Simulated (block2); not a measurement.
# ICl (iodine monochloride): DMRG/ANO-RCC-MB

Aim: the vertical singlet–triplet gap of ICl (iodine monochloride) at DMRG/ANO-RCC-MB, from 2 runs. 

Program for the calculation: block2 0.5.4.

3 further runs of the same task are left out: 2 that didn't finish, 1 set aside as unsound or not needed.

## 1. Starting point

ICl: 2 atoms, total charge 0, spin state singlet. As SMILES, `ClI`. The coordinates come from a PBE0-D4/def2-TZVP relaxation.

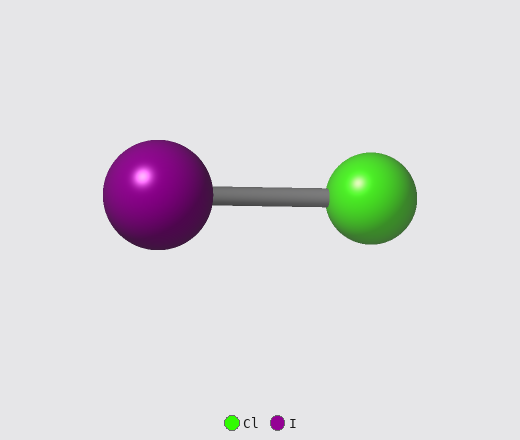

Viewed from a chosen angle; chlorine green, iodine purple.

## 2. A single-point energy at DMRG/ANO-RCC-MB

prepare.py reads:

```python
from pyscf import ao2mo, cc, dft, gto, mcscf, mp, scf
from pyscf.tools import fcidump

geom = """
Cl     0.000000     0.000000    -0.002580
I      0.000000     0.000000     2.309100
"""
mol = gto.M(
    atom=geom,
    basis="ano-rcc-mb",
    verbose=3,
)
print("basis functions                = %d" % (mol.nao))
mf = scf.RHF(mol)
mf.conv_tol = 1e-10
mf.max_cycle = 200
mf.kernel()
if not mf.converged:
    mf = mf.newton().run(mf.mo_coeff, mf.mo_occ)
print(f"E(SCF)                         = {mf.e_tot:.10f}")
ref = mf
pt = mp.MP2(ref, frozen=23).run()
mycc = cc.CCSD(ref, frozen=23)
mycc.max_cycle = 150
mycc.kernel()
print("E(MP2)                         = %.10f" % (pt.e_tot))
if mycc.converged:
    print(f"CCSD total energy              = {mycc.e_tot:.10f}")
    print(f"CCSD(T) total energy           = {mycc.e_tot + mycc.ccsd_t():.10f}")
    print("T1 diagnostic                  = %.4f" % (mycc.get_t1_diagnostic()))
ks = dft.RKS(mol, xc="camb3lyp").set(conv_tol=1e-9, verbose=3).run()
if ks.converged:
    print("E(CAM-B3LYP)                   = %.8f" % (ks.e_tot))
ks = dft.RKS(mol, xc="m062x").set(conv_tol=1e-9, verbose=3).run()
if ks.converged:
    print(f"E(M06-2X)                      = {ks.e_tot:.8f}")
ks = dft.RKS(mol, xc="pbe").set(conv_tol=1e-9, verbose=3).run()
if ks.converged:
    print(f"E(PBE)                         = {ks.e_tot:.8f}")
ks = dft.RKS(mol, xc="wb97x").set(conv_tol=1e-9, verbose=3).run()
if ks.converged:
    print(f"E(wB97X)                       = {ks.e_tot:.8f}")
occ_no, mo = mcscf.addons.make_natural_orbitals(mp.MP2(mf, frozen=23).run())
mf.mo_coeff = mo
cas = mcscf.CASCI(mf, 13, 24)
h1, ecore = cas.get_h1eff()
fcidump.from_integrals("FCIDUMP", h1, cas.get_h2eff(), 13, 24, nuc=ecore, ms=0)
ci = mcscf.CASCI(mf, 13, (12, 12))
ci.fix_spin_(ss=0)
ci.fcisolver.conv_tol = 1e-10
ci.fcisolver.max_cycle = 200
ci.kernel()
print(f"FCI energy                     = {ci.e_tot:.10f}")
```

dmrg.conf reads:

```
sym c1
orbitals FCIDUMP
nelec 24
spin 0
irrep 1
schedule
0 75 1E-07 1E-04
4 100 1E-07 1E-05
8 100 1E-08 0.0
end
maxiter 14
sweep_tol 1E-07
fiedler
mem 1g
num_thrds 1
prefix ./tmp
outputlevel 1
onepdm
```

On the command line:

```sh
$ python prepare.py && block2main dmrg.conf
```

Standard output:

```text
$ python prepare.py
[... 1 line left out ...]
converged SCF energy = -7132.24840103294
[... 7 lines left out ...]
CCSD(T) total energy           = -7132.2656282378
[... 3 lines left out ...]
converged SCF energy = -7136.54620306746
[... 3 lines left out ...]
converged SCF energy = -7136.19922850517
[... 38 lines left out ...]
integral sym error =            0
[... 43 lines left out ...]
DMRG Energy = -7132.265628246212145
[... 18 lines left out ...]
Expectation | Direction = backward | BRA bond dimension =   75 | KET bond dimension =   75
Time elapsed =      0.024
NPDM Sorting | Nsites =    13 | Nmaxops =  2 | DotSite = 2 | SymbolFree = T | Compressed = T | LowMem = F | Mem = 1.32 KB
Ttotal =      0.000

DMRG OCC =   2.000 2.000 2.000 2.000 2.000 2.000 2.000 1.999 1.997 1.997 1.997 1.969 0.041
```

Wall time 76 s (1 thread of Arm Neoverse N1, shared host); peak memory 0.21 GiB.

## 3. The triplet: a single-point energy at DMRG/ANO-RCC-MB

prepare.py reads:

```python
import numpy as np
from pyscf import ao2mo, dft, gto, lo, mcscf, scf
from pyscf.tools import fcidump

geom = """
Cl     0.00000000     0.00000000    -0.00487549
I      0.00000000     0.00000000     4.36356659
"""
mol = gto.M(
    atom=geom,
    basis="ano-rcc-mb",
    unit="bohr",
    spin=2,
    verbose=3,
    max_memory=2000,
)
print("nao = %d" % (mol.nao))
mf = scf.ROHF(mol)
mf.conv_tol = 1e-10
mf.max_cycle = 200
mf.kernel()
if not mf.converged:
    mf = mf.newton().run(mf.mo_coeff, mf.mo_occ)
print(f"SCF energy = {mf.e_tot:.10f}")
# a few density functionals on the same geometry and basis
ks = dft.UKS(mol, xc="camb3lyp").set(conv_tol=1e-9, verbose=3).run(mf.make_rdm1())
if ks.converged:
    print("E(CAM-B3LYP) = %.8f" % (ks.e_tot))
ks = dft.UKS(mol, xc="m062x").set(conv_tol=1e-9, verbose=3).run(mf.make_rdm1())
if ks.converged:
    print(f"E(M06-2X) = {ks.e_tot:.8f}")
ks = dft.UKS(mol, xc="pbe").set(conv_tol=1e-9, verbose=3).run(mf.make_rdm1())
if ks.converged:
    print("E(PBE) = %.8f" % (ks.e_tot))
ks = dft.UKS(mol, xc="wb97x").set(conv_tol=1e-9, verbose=3).run(mf.make_rdm1())
if ks.converged:
    print(f"E(wB97X) = {ks.e_tot:.8f}")
# split localisation
mo = mf.mo_coeff.copy()
for a, b in ((23, 34), (36, 36)):
    if b - a > 1:
        mo[:, a:b] = lo.PM(mol, mo[:, a:b]).kernel()
mf.mo_coeff = mo
# FCIDUMP for the DMRG program
cas = mcscf.CASCI(mf, 13, 24)
h1, ecore = cas.get_h1eff()
fcidump.from_integrals("FCIDUMP", h1, cas.get_h2eff(), 13, 24, nuc=ecore, ms=2)
# exact diagonalisation in the same space
ci = mcscf.CASCI(mf, 13, (13, 11))
ci.fix_spin_(ss=2)
ci.fcisolver.conv_tol = 1e-10
ci.fcisolver.max_cycle = 200
ci.kernel()
print("exact diagonalisation = %.10f" % (ci.e_tot))
```

dmrg.conf reads:

```
sym c1
orbitals FCIDUMP
nelec 24
spin 2
irrep 1
schedule
0 12 1E-07 1E-03
4 25 1E-07 1E-04
7 50 1E-07 1E-04
10 100 1E-07 1E-05
14 100 1E-08 0.0
end
maxiter 20
sweep_tol 1E-06
fiedler
mem 1g
num_thrds 1
prefix ./tmp
outputlevel 2
onepdm
```

On the command line:

```sh
$ python prepare.py && block2main dmrg.conf
```

Standard output:

```text
$ python prepare.py
nao = 36
converged SCF energy = -7132.13713076082
SCF energy = -7132.1371307608
converged SCF energy = -7136.21775818697  <S^2> = 2  2S+1 = 3
E(CAM-B3LYP) = -7136.21775819
converged SCF energy = -7136.43235352115  <S^2> = 2  2S+1 = 3
E(M06-2X) = -7136.43235352
SCF not converged.
SCF energy = -7135.18040706915 after 50 cycles  <S^2> = 2  2S+1 = 3
converged SCF energy = -7136.08109857422  <S^2> = 2  2S+1 = 3
E(wB97X) = -7136.08109857
CASCI E = -7132.14475001801  E(CI) = -152.780421123672  S^2 = 2.0000000
exact diagonalisation = -7132.1447500180

$ block2main dmrg.conf

[... 115 lines left out ...]
 --> Site =    9-  10 .. Mmps =   12 Ndav =   1 E =  -7132.1447321483 Error = 2.24e-08 FLOPS = 5.74e+07 Tdav = 0.00 T = 0.00
[... 75 lines left out ...]
 --> Site =    1-   2 .. Mmps =    4 Ndav =   1 E =  -7132.1447335081 Error = 0.00e+00 FLOPS = 6.71e+07 Tdav = 0.00 T = 0.00
[... 66 lines left out ...]
 <-- Site =    6-   7 .. Mmps =   14 Ndav =   1 E =  -7132.1447335081 Error = 4.51e-15 FLOPS = 1.28e+08 Tdav = 0.00 T = 0.01
[... 66 lines left out ...]
 --> Site =    9-  10 .. Mmps =   15 Ndav =   1 E =  -7132.1447335081 Error = 1.37e-16 FLOPS = 1.05e+08 Tdav = 0.00 T = 0.00
[... 94 lines left out ...]
 <-- Site =    5-   6 .. Nterms =           15 Error =  0.000000000000/ 0.000000000000 FLOPS = 1.65e+07 Tmult = 0.00 T = 0.00
 <-- Site =    4-   5 .. Nterms =           17 Error =  0.000000000000/ 0.000000000000 FLOPS = 1.62e+07 Tmult = 0.00 T = 0.00
 <-- Site =    3-   4 .. Nterms =           19 Error =  0.000000000000/ 0.000000000000 FLOPS = 1.71e+07 Tmult = 0.00 T = 0.00
 <-- Site =    2-   3 .. Nterms =           21 Error =  0.000000000000/ 0.000000000000 FLOPS = 1.01e+07 Tmult = 0.00 T = 0.00
 <-- Site =    1-   2 .. Nterms =           23 Error =  0.000000000000/ 0.000000000000 FLOPS = 7.41e+06 Tmult = 0.00 T = 0.00
 <-- Site =    0-   1 .. Nterms =           25 Error =  0.000000000000/ 0.000000000000 FLOPS = 3.98e+06 Tmult = 0.00 T = 0.00
[... 7 lines left out ...]
NPDM Sorting | Nsites =    13 | Nmaxops =  2 | DotSite = 2 | SymbolFree = T | Compressed = T | LowMem = F | Mem = 1.32 KB
 Site =     0 ..  T = 0.000
 Site =     1 ..  T = 0.000
 Site =     2 ..  T = 0.000
 Site =     3 ..  T = 0.000
 Site =     4 ..  T = 0.000
 Site =     5 ..  T = 0.000
 Site =     6 ..  T = 0.000
 Site =     7 ..  T = 0.000
 Site =     8 ..  T = 0.000
 Site =     9 ..  T = 0.000
 Site =    10 ..  T = 0.000
 Site =    11 ..  T = 0.000
Ttotal =      0.001

DMRG OCC =   2.000 2.000 2.000 2.000 2.000 1.999 1.986 1.839 1.998 1.992 1.475 1.695 1.018
```

It took 1.7 min on 1 thread of Arm Neoverse N1, shared host; peak memory 0.21 GiB.

## 4. Summary of results

Level: DMRG/ANO-RCC-MB, 23 core orbitals frozen.

| quantity | value |
| --- | --- |
| run 1, DMRG/ANO-RCC-MB: total energy | -7132.26563 Eh |
| run 1, DMRG/ANO-RCC-MB: T1 diagnostic of the CCSD step | 0.003 |
| triplet: total energy | -7132.14473 Eh |
| vertical energy of the triplet above the singlet | 3.290 eV |

**Reading.** At this shape the triplet lies 3.29 eV (76 kcal/mol) above the singlet. In a minimal basis such a difference can be off by several eV, whatever the method. The basis (run 1, DMRG/ANO-RCC-MB) was made for a relativistic Hamiltonian, but the run is non-relativistic. The basis (triplet) was made for a relativistic Hamiltonian, but the run is non-relativistic.
